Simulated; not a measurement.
The calculation's input:

```
crystal:
  periodic: [false, false, false]
  atoms:
    - {symbol: Cl, position_ang: [0.654957, -0.737953, 2.602553]}
    - {symbol: O, position_ang: [-0.389078, 2.470695, 3.916544]}
    - {symbol: O, position_ang: [0.193128, 2.037547, 1.392780]}
    - {symbol: Si, position_ang: [-0.307721, 3.253668, 2.454450]}
    - {symbol: Si, position_ang: [0.651020, 0.532505, 0.936727]}
    - {symbol: H, position_ang: [-0.167467, 1.525472, 3.983260]}
    - {symbol: H, position_ang: [2.031908, 0.546099, 0.411703]}
    - {symbol: H, position_ang: [-0.315052, -0.035281, -0.026104]}
basis:
  gaussian:
    orbitals: def2-TZVPD
magnetization:
  spin_polarized: false
  initial_magnetization: 0
hamiltonian:
  xc: pbe0
output: {forces: true, orbitals: {seedname: orbitals}}
```

Run with:

```sh
dft run input.yaml --threads 1 --pin off --max-ram 2610MiB --events-out events.jsonl --progress --plain --runs-dir runs
```

Geometry: B3LYP/6-31G*.

These are results of an electronic-structure code, isolated molecule in a Gaussian basis; Kohn-Sham density functional theory, functional PBE0, not measurements.

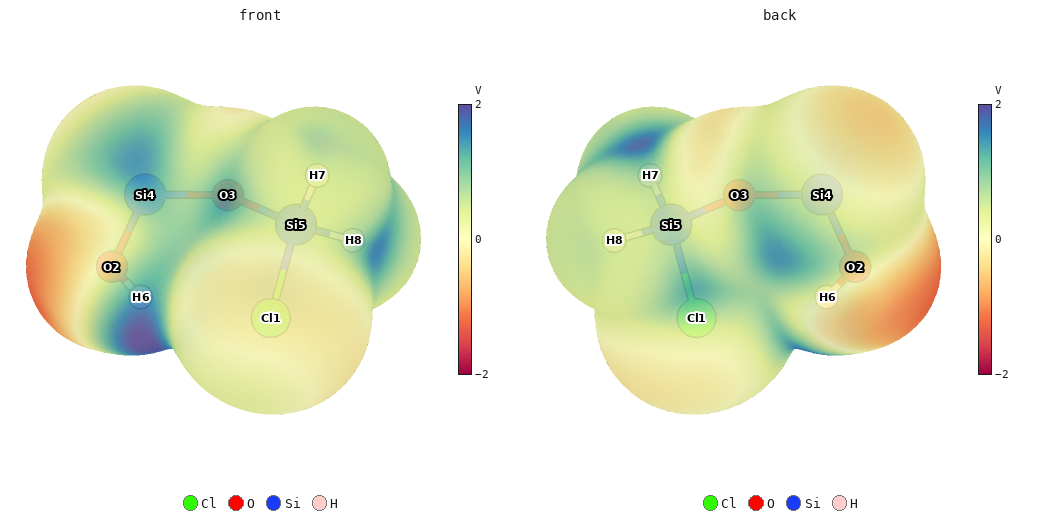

ClH₃O₂Si₂. The molecular electrostatic potential painted on the density surface at 0.002 e/bohr³, seen from the front and from behind; red is negative and blue positive.

Question: Describe the electrostatic potential map.

Answer: The most negative region (about −1.2 V) lies over O2, the most positive (about +1.9 V) over H6. O2 is a likely acceptor of a hydrogen bond.

Question: How polar is the molecule by this calculation?

Answer: Its dipole moment is 1.54 D.

Timing: the run behind this (8 atoms in its input) took 9.6 s of wall time on one thread of Intel Xeon 6975P-C (Granite Rapids). The host was shared, and the program was a development build.
